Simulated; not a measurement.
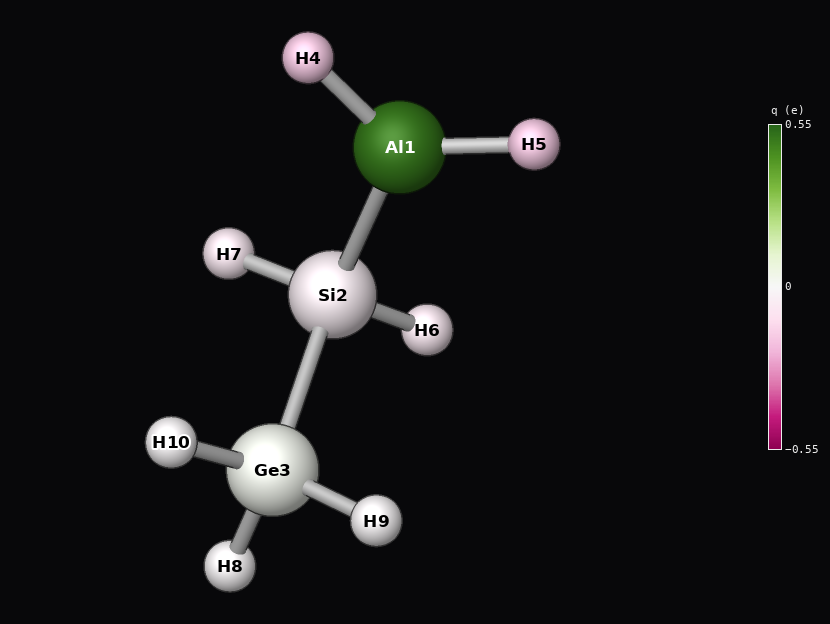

Atoms are coloured by their Mulliken charges. The computed structure is the end point of a PBE0-D4/def2-TZVP optimisation. Properties computed with RKS r2SCAN-D4/def2-TZVPP.

Give the Mulliken charges atom by atom.

```csv
atom,value (e)
Al1,0.50
Si2,−0.04
Ge3,0.02
H4,−0.16
H5,−0.16
H6,−0.06
H7,−0.06
H8,−0.01
H9,−0.01
H10,−0.01
```

Mulliken values depend strongly on the basis set and can even reverse the polarity of a bond.

A run of the r2SCAN-D4/def2-TZVPP single point behind this (10 atoms in its input) took 6.5 s of wall time on 2 threads of Arm Neoverse V2. The host was shared, so the time is rough. The program was a development build.
